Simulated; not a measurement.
# Short-range order in amorphous HgSe₀.₂₄S₀.₇₆

Amorphous HgSe₀.₂₄S₀.₇₆ at 7.67 g/cm³. The cell comes from a melt at 2500 K, run with the Stillinger–Weber potential of Zhou and co-workers (2013) and cooled to 500 K at 1000 K/ps. After that the atoms were relaxed with PBEsol in the fixed cell. The density was set from the start. g(r) compares the number of pairs at each distance with that of a uniform spread of atoms, here smoothed by 0.07 Å. Other pairs aren't drawn.

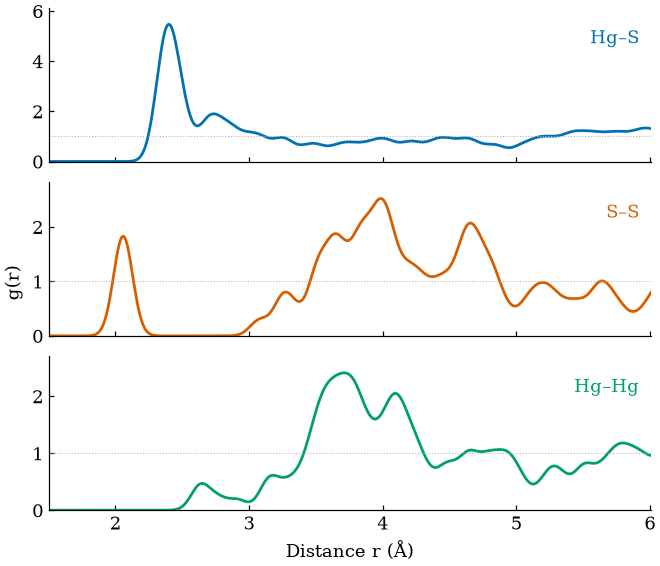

g(r) of Hg–S peaks at 2.4 Å. The first shell has no sharp end: counted to 3.4 Å, a Hg atom has 2.8 S neighbours on average, and 0.1 Å more makes that 3.0. Its Se neighbours aren't counted here. Beyond 6.0 Å, half the width of the box, the cell's own copies would show.

Unless a measurement is named, the values are calculated.

Cost of the run (relaxation of atoms, PBEsol, Hg33Se8S25, 66 atoms, k-mesh 1×1×1, cutoff 420 eV): 19 min of wall time on 4 threads of Arm Neoverse V2, shared host.
